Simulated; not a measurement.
**Geometry relaxation, with input and output: TiAl₃F (part 1 of 3)**

TiAl₃F (Cmmm, 5 atoms in the cell), computed with DFT PBE, scalar-relativistic, plane waves, PAW, spin-polarised.

The structure was made by a generator, so it may or may not be a known phase. Figures and captions count atoms from 1; the log counts them from 0 in places.

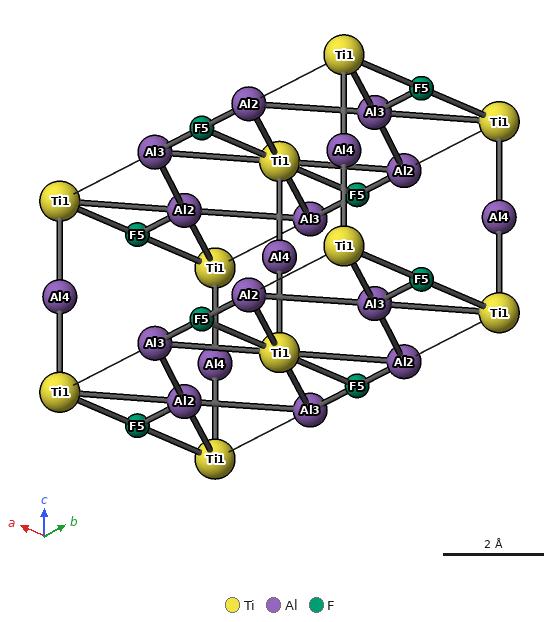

*The structure as given in the input (ball-and-stick view of the cell 2 times as large as that of the calculation, set on its symmetry axes, seen at an oblique angle; atoms are numbered from 1 in the order of the input).*

The input
```yaml
crystal:
  lattice:
    - [2.11604598, -4.23675695, 0.0]
    - [2.11604598, 4.23675695, 0.0]
    - [0.0, 0.0, 4.3584611]
  atoms:
    - { symbol: Ti, position: [0.0, 0.0, 0.0], spin: 1.0 }
    - { symbol: Al, position: [0.33476197, 0.66523803, 0.0] }
    - { symbol: Al, position: [0.66523803, 0.33476197, 0.0] }
    - { symbol: Al, position: [0.0, 0.0, 0.5] }
    - { symbol: F, position: [0.5, 0.5, 0.0] }
basis:
  ecutwfc: 420
kpoints:
  mp_grid: { grid: [4, 4, 4] }
hamiltonian:
  xc: pbe
scf:
  occupations: { method: gaussian, width: 0.1 }
  lower_state_search: "off"
output:
  forces: true
  stress: true
  eigenvalues: true
  populations: true
magnetization:
  spin_polarized: true
relax:
  adjacent_minimum: "off"
  f_tol: 0.04
  max_steps: 70
  cell: { stress_tol: 0.4 }
```

Run on 1 thread of Intel Xeon @ 2.50GHz (Skylake/Cascade Lake), 32 GiB of memory available, shared host.

Launch command:
```bash
dft run input.yaml --threads 1 --pin off --max-ram 2560MiB --backend cpu --events-out ev --progress --plain --runs-dir out
```

What the program printed
```
Engine: dft, x86_64-unknown-linux-gnu
Pseudopotentials: kind: paw
Pseudopotential: Ti, paw, valence charge 12, recommended cutoff 420 eV (normal), Ti.paw
Pseudopotential: Al, paw, valence charge 3, recommended cutoff 420 eV (normal), Al.paw
Pseudopotential: F, paw, valence charge 7, recommended cutoff 420 eV (normal), F.paw
Functional definition: PBE
  parameter kappa = 0.804
  parameter beta = 0.06672455060314922
  exchange = pbe_x(kappa = kappa, mu = beta*pi^2/3)
  correlation = pbe_c(beta = beta)
Crystal: 5 atoms, lattice volume = 78.149 Å³
Basis set: ecut = 420 eV, 1523 PW (Γ), exchange–correlation on 64×64×60 points (8 copies of the dense FFT grid, shifted against one another)
Bands: 20, of which v1, the nominal top of the filled ones, is band 14 counted from 1 (13 counted from 0)
Symmetry: 8 space group operations
Space group: Cmmm (ITA 65), of the structure as read, at distance tolerance 4.3e-5 Å
Magnetic group: BNS 65.481 (UNI 579), of the structure as read, at distance tolerance 4.3e-5 Å
k-points: 21 of 64
Non-local potential: Ti, projectors of the file, l = 0: 3, l = 1: 2, l = 2: 3, l = 3: 1
Non-local potential: Al, projectors of the file, l = 0: 2, l = 1: 2, l = 2: 1
Non-local potential: F, projectors of the file, l = 0: 2, l = 1: 2, l = 2: 1
PAW form: soft (Blöchl's): semilocal exchange-correlation on the pseudo side does not see the compensation charge
PAW one-centre angular grid: Ti, 590 points (default); XC on 64 Gauss nodes
PAW one-centre angular grid: Al, 110 points (default); XC on 64 Gauss nodes
PAW one-centre angular grid: F, 110 points (default); XC on 64 Gauss nodes
Initial density: superposition of atomic densities (chi_scale 0.1, normalization cell, long waves kept (reshape's long-wave potential 0.04 eV rms))
Starting moments: Σ|m| = 1 μB on 1 of 5 sites
Initial wavefunctions: pseudopotential atomic-orbital guess
Functional: x = pbe(κ = 0.804, μ = 0.2195149727645171), c = pbe(β = 0.06672455060314922)
SCF iter   1: F=—  HF=-4926.815252 eV  |F-HF|=—  |Δ(HF+E_count)|=         —  Δρ=1.60e-1 (↑1.44e-1 ↓1.60e-1)  dr2=1.16e2  dr2_m=8.03e-2  M=0.814 μB ∫|m|=0.865 μB  β_m=0.30  ethr=3.10e-3  ⟨swp⟩=6.3  Hψ=4577  notcnv=0
preconditioner: auto → Kerker (q_TF=auto, 2.299 Å⁻¹)  [metal: Δε(μ)=0.091 eV  Ē_g=6.638 eV  σ=0.100 eV  W_gap=0.47  n_scr=20 (ndim 8)  ℏωp=17.8 eV  f_vac=0.000  D(μ)=2.74/eV (n_scr^D=20)]
spin=Collinear: Kerker preconditioning applied to the charge; magnetization (m = ρ↑ − ρ↓) channel mixes plain (no charge-response kernel on spin).
SCF iter   2: F=—  HF=-4912.961352 eV  |F-HF|=—  |Δ(HF+E_count)|=    1.39e1  Δρ=5.39e-2 (↑5.39e-2 ↓3.48e-2)  dr2=9.42e0  dr2_m=2.17e-1  M=0.564 μB ∫|m|=0.614 μB  β_m=0.30  ethr=3.10e-3  ⟨swp⟩=4.2  Hψ=2617  notcnv=0  defer=50
SCF iter   3: F=—  HF=-4911.410312 eV  |F-HF|=—  |Δ(HF+E_count)|=    1.55e0  Δρ=3.30e-2 (↑3.30e-2 ↓2.62e-2)  dr2=5.34e0  dr2_m=7.21e-2  M=0.721 μB ∫|m|=0.763 μB  β_m=0.30  ethr=3.10e-3  ⟨swp⟩=2.9  Hψ=2005  notcnv=0  defer=46
SCF iter   4: F=—  HF=-4909.548492 eV  |F-HF|=—  |Δ(HF+E_count)|=    1.86e0  Δρ=1.99e-2 (↑1.41e-2 ↓1.99e-2)  dr2=6.64e-1  dr2_m=3.64e-2  M=0.635 μB ∫|m|=0.690 μB  β_m=0.30  ethr=3.10e-3  ⟨swp⟩=3.7  Hψ=2291  notcnv=0  defer=43
SCF iter   5: F=—  HF=-4909.365318 eV  |F-HF|=—  |Δ(HF+E_count)|=   1.83e-1  Δρ=1.20e-2 (↑1.20e-2 ↓8.86e-3)  dr2=2.66e-1  dr2_m=2.97e-2  M=0.589 μB ∫|m|=0.646 μB  β_m=0.30  ethr=2.37e-3  ⟨swp⟩=3.2  Hψ=1413  notcnv=0  defer=43
Mixer restart at iter 5: flushing history
spin-set hold released at iteration 5 (site moments contracting): the magnetisation degrees of freedom join the quasi-Newton model from the next iteration; the mixer history was flushed
SCF iter   6: F=—  HF=-4909.338749 eV  |F-HF|=—  |Δ(HF+E_count)|=   2.66e-2  Δρ=7.22e-3 (↑6.42e-3 ↓7.22e-3)  dr2=8.50e-2  dr2_m=1.52e-2  M=0.597 μB ∫|m|=0.651 μB  β_m=0.49  ethr=9.50e-4  ⟨swp⟩=2.2  Hψ=1062  notcnv=0  defer=38
SCF iter   7: F=—  HF=-4909.328175 eV  |F-HF|=—  |Δ(HF+E_count)|=   1.06e-2  Δρ=5.15e-3 (↑5.15e-3 ↓2.62e-3)  dr2=5.52e-2  dr2_m=4.31e-3  M=0.577 μB ∫|m|=0.627 μB  β_m=0.51  ethr=3.04e-4  ⟨swp⟩=2.8  Hψ=1500  notcnv=0  defer=34
SCF iter   8: F=—  HF=-4909.321158 eV  |F-HF|=—  |Δ(HF+E_count)|=   7.02e-3  Δρ=1.14e-3 (↑8.80e-4 ↓1.14e-3)  dr2=4.76e-3  dr2_m=2.13e-4  M=0.566 μB ∫|m|=0.612 μB  β_m=0.67  ethr=1.97e-4  ⟨swp⟩=1.9  Hψ=1022  notcnv=0  defer=34
SCF iter   9: F=—  HF=-4909.320385 eV  |F-HF|=—  |Δ(HF+E_count)|=   7.73e-4  Δρ=4.52e-4 (↑3.04e-4 ↓4.52e-4)  dr2=3.10e-4  dr2_m=6.81e-5  M=0.541 μB ∫|m|=0.582 μB  β_m=0.75  ethr=1.70e-5  ⟨swp⟩=2.1  Hψ=1088  notcnv=0  defer=34
SCF iter  10: F=—  HF=-4909.320533 eV  |F-HF|=—  |Δ(HF+E_count)|=   1.49e-4  Δρ=4.00e-4 (↑4.00e-4 ↓3.02e-4)  dr2=5.95e-5  dr2_m=8.18e-5  M=0.519 μB ∫|m|=0.558 μB  β_m=0.88  ethr=1.11e-6  ⟨swp⟩=2.0  Hψ=1159  notcnv=0  defer=34
SCF iter  11: F=—  HF=-4909.321131 eV  |F-HF|=—  |Δ(HF+E_count)|=   5.98e-4  Δρ=4.28e-4 (↑4.28e-4 ↓3.60e-4)  dr2=1.94e-5  dr2_m=1.07e-4  M=0.489 μB ∫|m|=0.526 μB  β_m=0.94  ethr=2.13e-7  ⟨swp⟩=2.1  Hψ=1392  notcnv=0  defer=34
SCF iter  12: F=—  HF=-4909.321339 eV  |F-HF|=—  |Δ(HF+E_count)|=   2.08e-4  Δρ=4.12e-4 (↑3.64e-4 ↓4.12e-4)  dr2=1.27e-5  dr2_m=1.06e-4  M=0.457 μB ∫|m|=0.491 μB  β_m=0.37  ethr=6.94e-8  ⟨swp⟩=2.5  Hψ=1498  notcnv=0  defer=34
SCF iter  13: F=—  HF=-4909.321531 eV  |F-HF|=—  |Δ(HF+E_count)|=   1.91e-4  Δρ=3.67e-4 (↑3.67e-4 ↓3.30e-4)  dr2=8.79e-6  dr2_m=8.50e-5  M=0.425 μB ∫|m|=0.459 μB  β_m=0.09  ethr=4.54e-8  ⟨swp⟩=2.8  Hψ=1490  notcnv=0  defer=34
SCF iter  14: F=—  HF=-4909.321762 eV  |F-HF|=—  |Δ(HF+E_count)|=   2.31e-4  Δρ=3.33e-4 (↑3.29e-4 ↓3.33e-4)  dr2=1.65e-5  dr2_m=7.46e-5  M=0.389 μB ∫|m|=0.420 μB  β_m=0.99  ethr=3.14e-8  ⟨swp⟩=3.1  Hψ=1711  notcnv=0  defer=34
SCF iter  15: F=—  HF=-4909.321349 eV  |F-HF|=—  |Δ(HF+E_count)|=   4.13e-4  Δρ=4.17e-4 (↑4.17e-4 ↓3.57e-4)  dr2=9.65e-6  dr2_m=1.06e-4  M=0.455 μB ∫|m|=0.489 μB  β_m=0.10  ethr=3.14e-8  ⟨swp⟩=3.0  Hψ=1701  notcnv=0  defer=33
SCF iter  16: F=—  HF=-4909.321645 eV  |F-HF|=—  |Δ(HF+E_count)|=   2.97e-4  Δρ=3.31e-4 (↑3.28e-4 ↓3.31e-4)  dr2=1.24e-5  dr2_m=7.45e-5  M=0.406 μB ∫|m|=0.438 μB  β_m=0.69  ethr=3.14e-8  ⟨swp⟩=3.0  Hψ=1662  notcnv=0  defer=33
SCF iter  17: F=—  HF=-4909.322849 eV  |F-HF|=—  |Δ(HF+E_count)|=   1.20e-3  Δρ=2.87e-4 (↑2.36e-4 ↓2.87e-4)  dr2=1.12e-5  dr2_m=4.57e-5  M=0.211 μB ∫|m|=0.230 μB  β_m=1.00  ethr=3.14e-8  ⟨swp⟩=4.2  Hψ=2144  notcnv=0  defer=33
SCF iter  18: F=—  HF=-4909.323214 eV  |F-HF|=—  |Δ(HF+E_count)|=   3.65e-4  Δρ=4.07e-4 (↑4.07e-4 ↓2.98e-4)  dr2=1.07e-4  dr2_m=5.20e-5  M=0.009 μB ∫|m|=0.032 μB  β_m=1.00  ethr=3.14e-8  ⟨swp⟩=4.0  Hψ=2246  notcnv=0  defer=33  recentre
SCF iter  19: F=—  HF=-4909.323141 eV  |F-HF|=—  |Δ(HF+E_count)|=   7.34e-5  Δρ=2.58e-4 (↑2.58e-4 ↓1.71e-4)  dr2=2.63e-5  dr2_m=2.66e-5  M=0.148 μB ∫|m|=0.162 μB  β_m=0.61  ethr=3.14e-8  ⟨swp⟩=4.0  Hψ=2236  notcnv=0  defer=33
SCF iter  20: F=—  HF=-4909.323340 eV  |F-HF|=—  |Δ(HF+E_count)|=   1.99e-4  Δρ=1.02e-4 (↑1.02e-4 ↓9.73e-5)  dr2=3.39e-6  dr2_m=6.47e-6  M=0.053 μB ∫|m|=0.058 μB  β_m=0.97  ethr=3.14e-8  ⟨swp⟩=3.2  Hψ=1815  notcnv=0  defer=33
SCF iter  21: F=—  HF=-4909.323365 eV  |F-HF|=—  |Δ(HF+E_count)|=   2.48e-5  Δρ=1.64e-4 (↑1.64e-4 ↓1.23e-4)  dr2=1.70e-5  dr2_m=8.47e-6  M=0.009 μB ∫|m|=0.017 μB  β_m=0.97  ethr=1.21e-8  ⟨swp⟩=3.0  Hψ=1696  notcnv=0  defer=33
SCF iter  22: F=—  HF=-4909.323386 eV  |F-HF|=—  |Δ(HF+E_count)|=   2.10e-5  Δρ=1.26e-4 (↑1.26e-4 ↓7.22e-5)  dr2=9.75e-6  dr2_m=3.77e-6  M=-0.003 μB ∫|m|=0.008 μB  β_m=0.98  ethr=1.21e-8  ⟨swp⟩=2.9  Hψ=1508  notcnv=0  defer=33
SCF iter  23: F=—  HF=-4909.323366 eV  |F-HF|=—  |Δ(HF+E_count)|=   1.96e-5  Δρ=1.87e-4 (↑1.87e-4 ↓1.18e-4)  dr2=2.45e-5  dr2_m=8.80e-6  M=-0.037 μB ∫|m|=0.040 μB  β_m=0.99  ethr=1.21e-8  ⟨swp⟩=3.0  Hψ=1679  notcnv=0  defer=33  recentre
SCF iter  24: F=—  HF=-4909.323378 eV  |F-HF|=—  |Δ(HF+E_count)|=   1.17e-5  Δρ=1.16e-4 (↑1.16e-4 ↓6.91e-5)  dr2=7.71e-6  dr2_m=4.16e-6  M=-0.037 μB ∫|m|=0.040 μB  β_m=1.00  ethr=1.21e-8  ⟨swp⟩=2.0  Hψ=1417  notcnv=0  defer=33
SCF iter  25: F=—  HF=-4909.323398 eV  |F-HF|=—  |Δ(HF+E_count)|=   2.03e-5  Δρ=3.81e-5 (↑3.81e-5 ↓3.25e-5)  dr2=2.01e-6  dr2_m=5.63e-8  M=-0.007 μB ∫|m|=0.007 μB  β_m=0.96  ethr=1.21e-8  ⟨swp⟩=3.0  Hψ=1677  notcnv=0  defer=33
SCF iter  26: F=—  HF=-4909.323399 eV  |F-HF|=—  |Δ(HF+E_count)|=   1.70e-7  Δρ=2.13e-5 (↑2.13e-5 ↓1.61e-5)  dr2=5.69e-7  dr2_m=1.82e-8  M=-0.003 μB ∫|m|=0.003 μB  β_m=0.98  ethr=7.16e-9  ⟨swp⟩=2.3  Hψ=1347  notcnv=0  defer=33
iter 27 did not close the SCF: its close was put off for a magnetic moment that had not settled (scf_convergence_deferred on its scf_iter line)
SCF iter  27: F=-4909.323399 eV  HF=-4909.323399 eV  |F-HF|=4.21e-9  |Δ(HF+E_count)|=   3.46e-8  Δρ=1.68e-6 (↑1.68e-6 ↓1.53e-6)  dr2=6.84e-9  dr2_m=4.77e-11  M=0.000 μB ∫|m|=0.000 μB  β_m=0.96  ethr=3.57e-10  ⟨swp⟩=8.7  Hψ=4438  notcnv=0
iter 28 did not close the SCF: its close was put off until two iterations running show no level that it waits for move by more than its bar (scf_convergence_deferred on its scf_iter line)
SCF iter  28: F=-4909.323399 eV  HF=-4909.323399 eV  |F-HF|=2.36e-11  |Δ(HF+E_count)|=  4.62e-10  Δρ=4.13e-7 (↑3.18e-7 ↓4.13e-7)  dr2=4.65e-10  dr2_m=1.18e-11  M=-0.000 μB ∫|m|=0.000 μB  β_m=0.98  ethr=2.44e-11  ⟨swp⟩=1.3  Hψ=2168  notcnv=0
SCF iter  29: F=-4909.323399 eV  HF=-4909.323399 eV  |F-HF|=2.18e-11  |Δ(HF+E_count)|=  1.13e-10  Δρ=1.26e-7 (↑9.72e-8 ↓1.26e-7)  dr2=6.45e-11  dr2_m=5.92e-13  M=-0.000 μB ∫|m|=0.000 μB  ethr=1.66e-12  ⟨swp⟩=1.0  Hψ=2069  notcnv=0
WARN: the starting moments were not kept: the SCF closed with an absolute magnetisation of 1.7e-5 μB, where they sum to 1 μB in size (1 site). That is at most 0.1 of that sum. Measured as dr2_m measures the in/out step, that magnetisation stands 7.5e-11 eV from none, at or under the dr2_threshold of 1.0e-7 eV: it is no larger than a step whose dr2_m would equal this threshold. The system may hold no moment; this SCF shows only that its start led to no more than that. To try another start: raise the starting moments (crystal.atoms[].spin, magnetization.per_species, magnetization.initial_magnetization, or on a non-collinear deck that types none of these the spinor_matrix: blocks that start its atoms; where the total moment is fixed, keep their sum and leave initial_magnetization as it is; typed ones take the place of any that the run laid by itself, positive ones on a crystal's lanthanoids without a Hubbard term where scf.initial_density.shell_occupations: [] is typed) or, if the notice of its spin-set hold's release reads "site moments contracting" or "site moments show no strong build", lengthen the hold (scf.mixing.spin_hold: { on: { confirm: 4 } }). Each may lead to a state that holds a moment. A second SCF, from the converged charge density, with the starting moments and any scf.initial_density.shell_occupations laid on it anew, would have followed, and was not run: the deck does not ask for one (magnetization.retry_lost_moments is false, the default). To let it run, set magnetization.retry_lost_moments: true and run the deck again, where that key's refused combinations let it; where memory then withholds it, that run's warning says so.
SCF 1 converged in 29 iterations: F = -4909.323399 eV  dr2 = 6.45e-11
  greatest PAW one-centre occupation: 0.999 electrons in one spin orbital (limit 2), on the Ti atom at site 0 (counted from 0), in its partial waves of l = 0
relax step   1: F+E_penalty+E_count = -4909.32339868 eV  Δ(F+E_penalty+E_count) = +0.000e0 eV  max|allowed force component| = 2.063e1 eV/Å  Δτ_max = 0.0000 Å  P = +57.021 GPa  Ω = 78.149 Å³  (29 SCF iters, dr2 threshold 1.00e-7 eV, accepted)
Crystal: 5 atoms, lattice volume = 85.219 Å³
Basis set: ecut = 420 eV, 1655 PW (Γ), exchange–correlation on 64×64×60 points (8 copies of the dense FFT grid, shifted against one another)
Initial density: handed on by an earlier stage of this run
Starting moments: Σ|m| = 1 μB on 1 of 5 sites; this step starts from the density that it was given
Initial wavefunctions: those handed on with the density
```

Cost: the PBE cell relaxation behind this (5 atoms in its input) needed 3.1 min (wall time) on one thread of Intel Xeon Platinum 8259CL (Skylake/Cascade Lake). The machine was shared, so the time is rough. The program was a development build.
